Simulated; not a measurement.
# Into the barrier: W/ZnO/W

The density of states of W/ZnO/W, layer by layer along the current (PBE). Dotted lines bound the barrier, the dashed one is the Fermi level; the scale's end colour stands for higher values too. The parts are W bcc (001), ZnO zinc blende (001) and W bcc (001). To fit on one net, parts of the stack are strained in the plane by up to 3.2 %. Spin–orbit coupling is left out. The stack stands between vacuum, so its outermost layers are free surfaces.

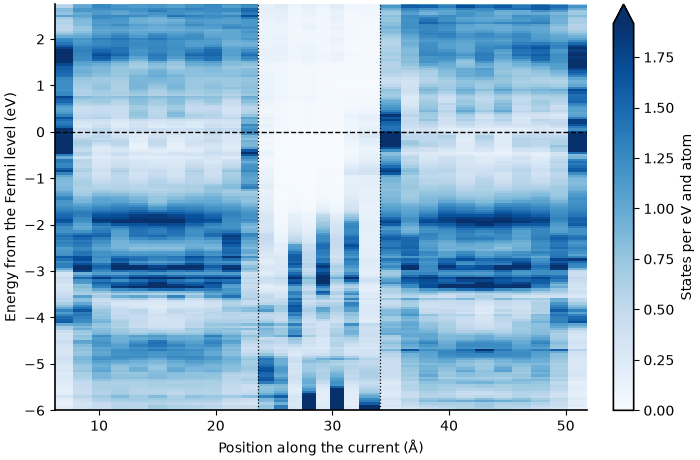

Within 0.15 eV of the Fermi level the layers inside the left electrode have 0.33 to 0.50 states per eV and atom and those inside the right one 0.23 to 0.47; the barrier's first layer has 0.12 (O), its last one 0.22 (Zn), and those between them 0.014 to 0.028 (Zn) and 0.015 to 0.11 (O). States of a metal reach a little way into an insulator beside it; here few of them are left in the middle. Only some of the empty bands were computed, so the map stops below the last of them and may lack states near its top.

Cost of the run (SCF, transmission and DOS, PBE, Zn2W11O2, 30 atoms, k-mesh 8×8×1, cutoff 420 eV): 7.5 min of wall time on 4 threads of Arm Neoverse V1, shared host.
